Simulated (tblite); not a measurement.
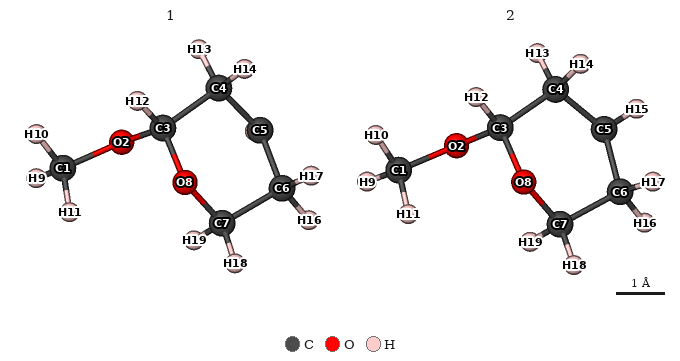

Two geometries of C₆H₁₁O₂ (multiplicity 2), drawn at one scale. One is the start of a relaxation, the other its converged end. The picture is a ball-and-stick view, seen face on.

Level of theory: GFN2-xTB geometry optimisation, gas phase (tblite 0.8.0). 

### Which of the two is the end point?

Structure 1 is the relaxed one. The energy falls by 21.1 kJ/mol in 75 geometry steps. The atom that moves furthest after the best rigid fit is H15 (1.06 Å). Largest moves by element: H 1.06 Å, C 0.14 Å, O 0.13 Å. Near-neighbour distances that change, for instance: C3–O8 1.442 → 1.401 Å, O2–C3 1.432 → 1.398 Å, C7–O8 1.442 → 1.413 Å, C4–C5 1.496 → 1.477 Å. Bond angles that change, for instance: C3–C4–C5 114.2° → 108.8°, C5–C4–H14 107.1° → 111.1°, C5–C6–C7 111.0° → 107.6°.

Time and hardware: the GFN2-xTB geometry optimisation behind this (19 atoms in its input) took 0.68 s of wall time on one thread of Arm Neoverse N1, with a peak memory of 0.18 GiB. The host was shared, so the time is rough.
